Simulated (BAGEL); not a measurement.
# SiPH5F+ (SMILES F[SiH2][PH3+]): RI-MP2/def2-SVPD (density fitting with qzvpp-jkfit)

Aim: the energy change on altering one bond length of SiPH5F+ at RI-MP2/def2-SVPD (density fitting with qzvpp-jkfit), from 2 runs. 

The results are computed with BAGEL 1.2.2.

2 further runs of the same task are left out: 1 that didn't finish, 1 set aside as unsound or not needed.

### Step 1. Starting point

SiPH5F+ has 8 atoms, charge +1, and is taken as a singlet. As SMILES, `F[SiH2][PH3+]`. The shape is that of a GFN2-xTB optimisation.

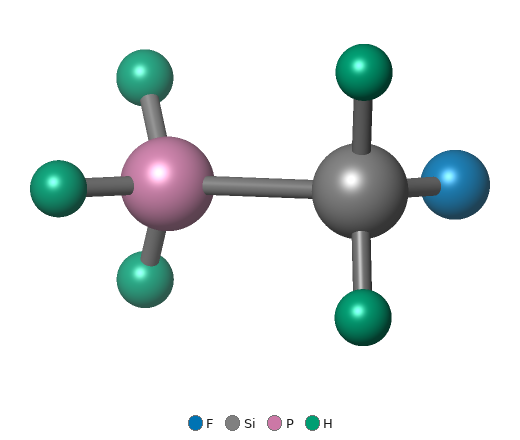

Viewed from a chosen angle; fluorine blue, silicon grey, phosphorus pink, hydrogen teal.

### Step 2. The energy at RI-MP2/def2-SVPD (density fitting with qzvpp-jkfit)

Input file job.json:

```json
{ "bagel": [

{
  "title": "molecule",
  "basis": "def2-svpd.json",
  "df_basis": "qzvpp-jkfit",
  "angstrom": true,
  "geometry": [
    { "atom": "F", "xyz": [   -1.676460,    1.335290,   -0.121770 ] },
    { "atom": "Si", "xyz": [   -0.534500,    0.647880,   -0.981780 ] },
    { "atom": "P", "xyz": [    0.511240,   -0.571550,    0.741360 ] },
    { "atom": "H", "xyz": [   -1.120430,   -0.364300,   -1.837800 ] },
    { "atom": "H", "xyz": [    0.444450,    1.642860,   -1.370230 ] },
    { "atom": "H", "xyz": [    1.041920,    0.144780,    1.792720 ] },
    { "atom": "H", "xyz": [    1.590120,   -1.337250,    0.363260 ] },
    { "atom": "H", "xyz": [   -0.256330,   -1.497690,    1.414240 ] }
  ]
},
{
  "title": "hf",
  "charge": 1
},
{
  "title": "mp2",
  "charge": 1,
  "ncore": 11
}

]}
```

The basis set def2-SVPD is read from a file made from the Basis Set Exchange's data (not shown).

Command:

```sh
$ BAGEL_NUM_THREADS=1 BAGEL job.json > job.out
```

Standard output:

```text
* using 1 threads per process

  ===============================================================
  ===============================================================

  *** Geometry ***

  { "atom" : "F", "xyz" : [     -3.168050,      2.523332,     -0.230112 ] },
  { "atom" : "Si", "xyz" : [     -1.010059,      1.224316,     -1.855295 ] },
  { "atom" : "P", "xyz" : [      0.966104,     -1.080073,      1.400967 ] },
  { "atom" : "H", "xyz" : [     -2.117306,     -0.688427,     -3.472939 ] },
  { "atom" : "H", "xyz" : [      0.839889,      3.104555,     -2.589359 ] },
  { "atom" : "H", "xyz" : [      1.968943,      0.273595,      3.387750 ] },
  { "atom" : "H", "xyz" : [      3.004891,     -2.527036,      0.686462 ] },
  { "atom" : "H", "xyz" : [     -0.484393,     -2.830224,      2.672526 ] },

  Number of auxiliary basis functions:      423

  Since a DF basis is specified, we compute 2- and 3-index integrals:
    o Being stored without compression. Storage requirement is 0.042 GB

  Number of basis functions:      111
  Number of electrons      :       43

    * METHOD: MOLECULE                             0.17

  *** RHF ***

  === Nuclear Repulsion ===
   161.8529350609

      * DIIS with orbital gradients will be used.

  === RHF iteration (def2-svpd.json) ===
      0       -731.27884246          0.01911391           0.07
      1       -731.44418942          0.01354809           0.07
      2       -731.54575939          0.00173721           0.07
      3       -731.54853834          0.00035380           0.07
      4       -731.54863572          0.00007695           0.07
      5       -731.54864138          0.00001313           0.07
      6       -731.54864157          0.00000235           0.07
      7       -731.54864157          0.00000058           0.07
      8       -731.54864157          0.00000015           0.07
      9       -731.54864157          0.00000004           0.07
     10       -731.54864157          0.00000001           0.07
     11       -731.54864157          0.00000000           0.07
    * SCF iteration converged.

    * Permanent dipole moment:
           (   -1.400518,     1.116349,    -0.115344) a.u.

    * METHOD: HF                                   0.99

  *** RHF ***

  === Nuclear Repulsion ===
   161.8529350609

      * DIIS with orbital gradients will be used.

  === RHF iteration (def2-svpd.json) ===
      0       -731.54864157          0.00000000           0.07
    * SCF iteration converged.

    * Permanent dipole moment:
           (   -1.400518,     1.116349,    -0.115344) a.u.

  === DF-MP2 calculation ===

    * freezing 11 orbitals
    * 3-index integral transformation done
    * assembly done

      MP2 correlation energy:   -0.4199759210      0.04

      MP2 total energy:       -731.9686174937

    * METHOD: MP2                                  0.19

  ===============================================================
```

It took 1.5 s on 1 thread of Arm Neoverse V2, shared host; peak memory 0.13 GiB.

### Step 3. The distorted shape at the same level

Input file mp2.json:

```json
{ "bagel": [

{
  "title": "molecule",
  "basis": "def2-svpd.json",
  "df_basis": "qzvpp-jkfit",
  "angstrom": true,
  "geometry": [
    { "atom": "F", "xyz": [   -1.756058,    1.227846,   -0.279466 ] },
    { "atom": "Si", "xyz": [   -0.614098,    0.540436,   -1.139476 ] },
    { "atom": "P", "xyz": [    0.431642,   -0.678994,    0.583664 ] },
    { "atom": "H", "xyz": [   -1.200028,   -0.471744,   -1.995496 ] },
    { "atom": "H", "xyz": [    0.364852,    1.535416,   -1.527926 ] },
    { "atom": "H", "xyz": [    1.041920,    0.144780,    1.792720 ] },
    { "atom": "H", "xyz": [    1.510522,   -1.444694,    0.205564 ] },
    { "atom": "H", "xyz": [   -0.335928,   -1.605134,    1.256544 ] }
  ]
},
{
  "title": "hf",
  "charge": 1
},
{
  "title": "mp2",
  "charge": 1,
  "ncore": 11
}

]}
```

The basis set def2-SVPD is read from a file made from the Basis Set Exchange's data (not shown).

Command:

```sh
$ BAGEL_NUM_THREADS=1 BAGEL mp2.json > mp2.out
```

Standard output:

```text
* using 1 threads per process

  ===============================================================
  ===============================================================

  *** Geometry ***

  { "atom" : "F", "xyz" : [     -3.318469,      2.320293,     -0.528114 ] },
  { "atom" : "Si", "xyz" : [     -1.160477,      1.021276,     -2.153298 ] },
  { "atom" : "P", "xyz" : [      0.815685,     -1.283113,      1.102965 ] },
  { "atom" : "H", "xyz" : [     -2.267724,     -0.891467,     -3.770941 ] },
  { "atom" : "H", "xyz" : [      0.689470,      2.901516,     -2.887362 ] },
  { "atom" : "H", "xyz" : [      1.968943,      0.273595,      3.387750 ] },
  { "atom" : "H", "xyz" : [      2.854473,     -2.730076,      0.388460 ] },
  { "atom" : "H", "xyz" : [     -0.634812,     -3.033264,      2.374524 ] },

  Number of auxiliary basis functions:      423

  Since a DF basis is specified, we compute 2- and 3-index integrals:
    o Being stored without compression. Storage requirement is 0.042 GB

  Number of basis functions:      111
  Number of electrons      :       43

    * METHOD: MOLECULE                             0.16

  *** RHF ***

  === Nuclear Repulsion ===
   160.9057670109

      * DIIS with orbital gradients will be used.

  === RHF iteration (def2-svpd.json) ===
      0       -731.26801472          0.01898404           0.07
      1       -731.43198771          0.01355365           0.07
      2       -731.53392830          0.00168011           0.07
      3       -731.53660814          0.00034675           0.07
      4       -731.53670476          0.00007762           0.06
      5       -731.53671069          0.00001329           0.07
      6       -731.53671088          0.00000228           0.07
      7       -731.53671089          0.00000060           0.06
      8       -731.53671089          0.00000016           0.07
      9       -731.53671089          0.00000005           0.06
     10       -731.53671089          0.00000001           0.07
     11       -731.53671089          0.00000000           0.06
    * SCF iteration converged.

    * Permanent dipole moment:
           (   -1.416874,     1.107347,    -0.148059) a.u.

    * METHOD: HF                                   0.94

  *** RHF ***

  === Nuclear Repulsion ===
   160.9057670109

      * DIIS with orbital gradients will be used.

  === RHF iteration (def2-svpd.json) ===
      0       -731.53671089          0.00000000           0.06
    * SCF iteration converged.

    * Permanent dipole moment:
           (   -1.416873,     1.107347,    -0.148059) a.u.

  === DF-MP2 calculation ===

    * freezing 11 orbitals
    * 3-index integral transformation done
    * assembly done

      MP2 correlation energy:   -0.4214929991      0.04

      MP2 total energy:       -731.9582038861

    * METHOD: MP2                                  0.18

  ===============================================================
```

It took 1.4 s on 1 thread of Arm Neoverse V2, shared host; peak memory 0.13 GiB.

### Step 4. Outcome

At RI-MP2/def2-SVPD (density fitting with qzvpp-jkfit), 11 core orbitals frozen:

| quantity | value |
| --- | --- |
| first shape: total energy | -731.96862 Eh |
| first shape: correlation energy (11 core orbitals frozen) | -420.0 mEh |
| distorted shape: total energy | -731.95820 Eh |
| distorted shape: correlation energy (11 core orbitals frozen) | -421.5 mEh |
| energy change with the P3–H6 bond stretched from 1.378 to 1.585 Å | 0.283 eV |

What this shows: With the P3–H6 bond stretched from 1.378 to 1.585 Å the energy rises by 0.28 eV (27.3 kJ/mol). The first shape isn't relaxed at this level, so the change isn't measured from a minimum.
